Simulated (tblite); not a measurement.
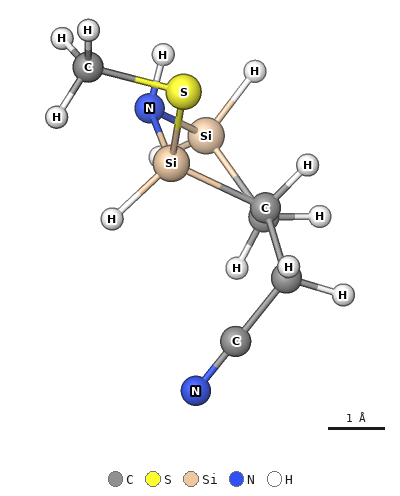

Figure 1. The starting structure (ball-and-stick view, seen at a tilt).

Geometry relaxation, with input and output: C$_{5}$H$_{12}$N$_{2}$SSi$_{2}$ (part 1 of 2)

System: C$_{5}$H$_{12}$N$_{2}$SSi$_{2}$, SMILES CS[Si@H]1N[SiH2]C[C@@H]1CC#N.
Method: GFN2-xTB geometry optimisation, gas phase (tblite 0.8.0).

## The input
```
{"job": {"xc": "GFN2-xTB", "basis": "xTB", "kind": "relax"}, "charge": 0, "multiplicity": 1}
C      3.458900     1.011300    -0.880700
S      1.870400     1.669800    -0.289400
Si     0.633100    -0.055900    -0.218400
N      1.132200    -0.941800     1.129800
Si    -0.302500    -1.384900     1.980800
C     -1.761100    -0.700000     0.961100
C     -1.177000     0.471300     0.126400
C     -2.024300     0.876600    -1.074300
C     -2.230700    -0.209700    -2.056900
N     -2.392700    -1.067200    -2.817000
H      4.167600     1.831600    -0.957700
H      3.329200     0.562800    -1.868900
H      3.846200     0.268700    -0.178600
H      0.766200    -0.871800    -1.441800
H      1.677400    -0.329200     1.739900
H     -0.230500    -0.695700     3.292100
H     -0.363800    -2.848000     2.119600
H     -2.575800    -0.365700     1.607100
H     -2.139600    -1.503600     0.335100
H     -1.109800     1.350000     0.793300
H     -3.013300     1.220000    -0.717300
H     -1.570600     1.730900    -1.585100
```

The first line tells a small driver script what to run in tblite; the rest is the geometry in Å.

Run as:
```bash
OMP_NUM_THREADS=1 python <driver script> task.json out
```

## Output
```
step      E/eV     max force
  0    -799.49091    2.157
  1    -799.59431    3.573
  2    -799.59242    3.479
  3    -799.69046    0.730
  4    -799.72183    0.564
  5    -799.77451    0.992
  6    -799.79999    0.673
  7    -799.82054    0.318
  8    -799.84280    0.645
  9    -799.87372    0.834
 10    -799.90113    0.599
 11    -799.92146    0.326
 12    -799.94022    0.510
 13    -799.93623    1.078
 14    -799.96144    0.586
 15    -799.96958    0.313
 16    -799.98121    0.327
 17    -799.98556    0.260
 18    -799.99059    0.148
 19    -799.99339    0.224
 20    -799.99554    0.128
 21    -799.99771    0.169
 22    -800.00002    0.096
 23    -800.00155    0.074
 24    -800.00283    0.089
 25    -800.00391    0.074
 26    -800.00479    0.073
 27    -800.00564    0.071
 28    -800.00658    0.101
 29    -800.00756    0.090
 30    -800.00847    0.079
 31    -800.00934    0.074
 32    -800.01030    0.084
 33    -800.01135    0.093
 34    -800.01237    0.082
 35    -800.01322    0.077
 36    -800.01393    0.065
 37    -800.01467    0.066
 38    -800.01554    0.073
 39    -800.01647    0.081
 40    -800.01733    0.083
 41    -800.01805    0.089
 42    -800.01866    0.063
 43    -800.01922    0.071
 44    -800.01974    0.059
 45    -800.02017    0.051
 46    -800.02050    0.060
 47    -800.02080    0.059
 48    -800.02113    0.048
 49    -800.02150    0.043
 50    -800.02188    0.046
 51    -800.02225    0.058
 52    -800.02266    0.059
 53    -800.02319    0.063
 54    -800.02375    0.067
 55    -800.02419    0.050
 56    -800.02455    0.057
 57    -800.02494    0.054
 58    -800.02539    0.056
 59    -800.02578    0.040
 60    -800.02578    0.040
 61    -800.02591    0.103
 62    -800.02610    0.061
 63    -800.02621    0.029
 64    -800.02634    0.041
 65    -800.02646    0.041
 66    -800.02653    0.024
 67    -800.02659    0.023
 68    -800.02665    0.033
 69    -800.02670    0.031
 70    -800.02675    0.015
 71    -800.02677    0.011
 72    -800.02680    0.020
 73    -800.02683    0.026
 74    -800.02687    0.022
 75    -800.02691    0.018
 76    -800.02694    0.014
 77    -800.02698    0.017
 78    -800.02702    0.018
 79    -800.02706    0.020
 80    -800.02711    0.017
 81    -800.02716    0.022
 82    -800.02720    0.020
 83    -800.02723    0.018
 84    -800.02727    0.015
 85    -800.02729    0.012
 86    -800.02731    0.015
 87    -800.02734    0.013
 88    -800.02737    0.016
 89    -800.02741    0.015
 90    -800.02744    0.013
 91    -800.02746    0.012
 92    -800.02748    0.013
 93    -800.02750    0.011
 94    -800.02752    0.009
 95    -800.02754    0.008
 96    -800.02755    0.009
 97    -800.02757    0.013
 98    -800.02760    0.015
 99    -800.02763    0.016
100    -800.02766    0.013
101    -800.02768    0.010
102    -800.02770    0.007
103    -800.02771    0.007
104    -800.02772    0.009
105    -800.02773    0.008
106    -800.02775    0.010
107    -800.02776    0.008
108    -800.02777    0.008
109    -800.02778    0.007
110    -800.02779    0.005
111    -800.02780    0.005
112    -800.02780    0.007
113    -800.02781    0.009
114    -800.02782    0.009
115    -800.02783    0.008
116    -800.02784    0.006
117    -800.02785    0.007
118    -800.02786    0.010
119    -800.02787    0.010
120    -800.02787    0.007
121    -800.02788    0.004
122    -800.02788    0.004
```

## Trajectory as extended XYZ (Å, eV, eV/Å), 12 frames, from step=0 to step=122
```
22
Properties=species:S:1:pos:R:3:forces:R:3 step=0 energy=-799.49091
C     3.4589    1.0113   -0.8807    0.1280  -0.3650  -0.1120
S     1.8704    1.6698   -0.2894    0.3240   0.5980  -0.2260
Si    0.6331   -0.0559   -0.2184   -0.3600   0.4460  -2.0790
N     1.1322   -0.9418    1.1298    0.5710   0.2130   1.1690
Si   -0.3025   -1.3849    1.9808   -0.9200  -0.7340   1.2970
C    -1.7611   -0.7000    0.9611    0.5710   0.3760   0.1060
C    -1.1770    0.4713    0.1264    0.2600  -0.4290   0.3810
C    -2.0243    0.8766   -1.0743   -0.6120  -0.5280  -0.5880
C    -2.2307   -0.2097   -2.0569    0.0110  -0.3460  -0.1780
N    -2.3927   -1.0672   -2.8170    0.2540   1.3510   1.2080
H     4.1676    1.8316   -0.9577   -0.1750   0.0630   0.0760
H     3.3292    0.5628   -1.8689   -0.0590   0.0620   0.2350
H     3.8462    0.2687   -0.1786   -0.1740   0.1210  -0.1280
H     0.7662   -0.8718   -1.4418   -0.0090   0.1400   0.2790
H     1.6774   -0.3292    1.7399    0.2340  -0.5980  -0.2310
H    -0.2305   -0.6957    3.2921   -0.0720  -0.1900  -0.1820
H    -0.3638   -2.8480    2.1196    0.0890   0.2440  -0.0970
H    -2.5758   -0.3657    1.6071   -0.0470  -0.0160  -0.1900
H    -2.1396   -1.5036    0.3351   -0.0970   0.1340  -0.2660
H    -1.1098    1.3500    0.7933   -0.1540  -0.1540  -0.1790
H    -3.0133    1.2200   -0.7173    0.1370  -0.2660  -0.2000
H    -1.5706    1.7309   -1.5851    0.1030  -0.1250  -0.0970
22
Properties=species:S:1:pos:R:3:forces:R:3 step=11 energy=-799.92146
C     3.4465    1.0163   -0.9021   -0.0240  -0.0170  -0.0430
S     1.8534    1.7691   -0.4453    0.1410   0.1350  -0.1010
Si    0.6392    0.0129   -0.3010    0.0200  -0.0280   0.2890
N     0.9785   -0.7247    1.2220    0.0170  -0.1590   0.0570
Si   -0.3750   -1.3928    2.0985    0.0360   0.1180   0.0260
C    -1.7286   -0.6878    0.9416    0.0640   0.0100   0.1420
C    -1.1473    0.4800    0.1364   -0.0840  -0.0720  -0.0660
C    -2.0374    0.8598   -1.0543    0.0800   0.0180   0.0350
C    -2.2068   -0.2194   -1.9960   -0.0370   0.0470  -0.1030
N    -2.3658   -1.0508   -2.7685    0.0840   0.1330   0.2440
H     4.1784    1.8175   -0.9594   -0.0840  -0.0360  -0.0070
H     3.3309    0.5418   -1.8698    0.0650  -0.0110  -0.0620
H     3.7608    0.2817   -0.1667   -0.0970   0.0550   0.0570
H     0.8211   -0.8552   -1.4619    0.0210   0.0290   0.0090
H     1.8678   -0.6088    1.6769    0.0260  -0.1620  -0.0710
H    -0.3272   -0.7810    3.4476   -0.1000  -0.1910  -0.2450
H    -0.3379   -2.8705    2.1219    0.0010   0.2940  -0.0040
H    -2.5876   -0.3307    1.5149   -0.0830  -0.1510  -0.0720
H    -2.0905   -1.4609    0.2501    0.0880   0.1530   0.1670
H    -1.0884    1.3586    0.7971   -0.0830  -0.1150  -0.1210
H    -3.0368    1.1655   -0.7089    0.1500  -0.0180  -0.0810
H    -1.5578    1.6989   -1.5738   -0.1990  -0.0330  -0.0500
22
Properties=species:S:1:pos:R:3:forces:R:3 step=22 energy=-800.00002
C     3.4285    1.0197   -0.9305   -0.0020  -0.0080   0.0050
S     1.8443    1.8223   -0.5540   -0.0620  -0.0250   0.0110
Si    0.6576    0.0566   -0.2524    0.0110   0.0020  -0.0110
N     0.9920   -0.7042    1.2610   -0.0770  -0.0260  -0.0350
Si   -0.3794   -1.3548    2.1191   -0.0680  -0.0260  -0.0620
C    -1.7192   -0.6687    0.9480    0.0240   0.0260   0.0150
C    -1.1456    0.5028    0.1420    0.0560  -0.0270   0.0510
C    -2.0292    0.8735   -1.0547    0.0190  -0.0280   0.0410
C    -2.1856   -0.2139   -1.9813    0.0070   0.0340   0.0110
N    -2.3283   -1.0768   -2.7181    0.0310  -0.0550  -0.0050
H     4.1751    1.8047   -0.9728    0.0200  -0.0030  -0.0140
H     3.3643    0.5123   -1.8873   -0.0160   0.0050  -0.0190
H     3.6741    0.3114   -0.1475    0.0190   0.0050   0.0330
H     0.8582   -0.8119   -1.4167   -0.0170   0.0230   0.0530
H     1.9219   -0.8373    1.6160    0.0290  -0.0200  -0.0270
H    -0.4205   -0.8370    3.4896    0.0190   0.0460  -0.0600
H    -0.3266   -2.8204    2.1084   -0.0040   0.0390   0.0080
H    -2.6256   -0.3592    1.4740    0.0310  -0.0220   0.0090
H    -2.0251   -1.4617    0.2591    0.0500   0.0560  -0.0050
H    -1.1163    1.3854    0.7916   -0.0420  -0.0180   0.0150
H    -3.0281    1.1536   -0.7011   -0.0160   0.0300  -0.0380
H    -1.5968    1.7229   -1.5931   -0.0120  -0.0060   0.0240
22
Properties=species:S:1:pos:R:3:forces:R:3 step=33 energy=-800.01135
C     3.4198    1.0223   -0.9291   -0.0080   0.0110   0.0040
S     1.8369    1.8333   -0.5592   -0.0390  -0.0490   0.0330
Si    0.6471    0.0713   -0.2459    0.0410   0.0020  -0.0070
N     0.9916   -0.7378    1.2390   -0.0200   0.0040  -0.0420
Si   -0.3825   -1.3608    2.1095   -0.0220   0.0440   0.0130
C    -1.7171   -0.6663    0.9480   -0.0130   0.0150  -0.0490
C    -1.1515    0.5200    0.1665    0.0320   0.0340  -0.0560
C    -2.0251    0.8790   -1.0435    0.0190   0.0030   0.0040
C    -2.1554   -0.2212   -1.9598    0.0120  -0.0520  -0.0590
N    -2.2698   -1.1024   -2.6815    0.0290   0.0590   0.0660
H     4.1701    1.8037   -0.9900   -0.0100  -0.0040  -0.0110
H     3.3461    0.5017   -1.8788    0.0010  -0.0110   0.0170
H     3.6691    0.3294   -0.1325    0.0030   0.0060  -0.0070
H     0.8394   -0.8060   -1.4039   -0.0280   0.0500  -0.0030
H     1.9261   -0.9114    1.5645   -0.0020  -0.0090  -0.0150
H    -0.4145   -0.7787    3.4533    0.0130  -0.0110  -0.0010
H    -0.3443   -2.8225    2.1260   -0.0040  -0.0080   0.0260
H    -2.6315   -0.3814    1.4715   -0.0050  -0.0160   0.0100
H    -1.9998   -1.4348    0.2254   -0.0140  -0.0690   0.0400
H    -1.1431    1.3982    0.8204    0.0080   0.0060   0.0110
H    -3.0352    1.1578   -0.7185    0.0340   0.0120   0.0070
H    -1.5867    1.7260   -1.5821   -0.0280  -0.0180   0.0190
22
Properties=species:S:1:pos:R:3:forces:R:3 step=44 energy=-800.01974
C     3.4059    1.0254   -0.9193   -0.0140   0.0130   0.0040
S     1.8287    1.8363   -0.5221    0.0300  -0.0060   0.0030
Si    0.6374    0.0738   -0.2571   -0.0020  -0.0100   0.0050
N     0.9840   -0.7827    1.1978    0.0050  -0.0230   0.0070
Si   -0.3869   -1.3494    2.1122   -0.0110   0.0050  -0.0030
C    -1.7214   -0.6719    0.9423    0.0040   0.0400  -0.0230
C    -1.1533    0.5229    0.1725   -0.0010   0.0270  -0.0190
C    -2.0148    0.8916   -1.0426   -0.0150  -0.0230   0.0080
C    -2.1138   -0.2205   -1.9491   -0.0040   0.0330   0.0180
N    -2.1827   -1.1286   -2.6414   -0.0100   0.0170  -0.0240
H     4.1485    1.8099   -1.0197   -0.0040  -0.0090  -0.0040
H     3.3097    0.4817   -1.8543   -0.0030   0.0000   0.0290
H     3.6810    0.3527   -0.1133    0.0010   0.0150  -0.0200
H     0.7906   -0.7561   -1.4511    0.0270   0.0030  -0.0250
H     1.9198   -0.9869    1.5003    0.0070  -0.0140  -0.0070
H    -0.3868   -0.7254    3.4361    0.0030   0.0140   0.0250
H    -0.3735   -2.8093    2.1874    0.0060  -0.0100   0.0110
H    -2.6433   -0.3954    1.4574   -0.0010  -0.0150   0.0040
H    -1.9871   -1.4516    0.2244   -0.0090   0.0030   0.0140
H    -1.1471    1.3922    0.8381    0.0000   0.0090  -0.0070
H    -3.0267    1.1672   -0.7231   -0.0020  -0.0180  -0.0270
H    -1.5787    1.7434   -1.5762   -0.0060  -0.0490   0.0330
```

The GFN2-xTB geometry optimisation behind this (22 atoms in its input) took 1.5 s (wall time) on one thread of Arm Neoverse V1. The host was shared with other jobs.
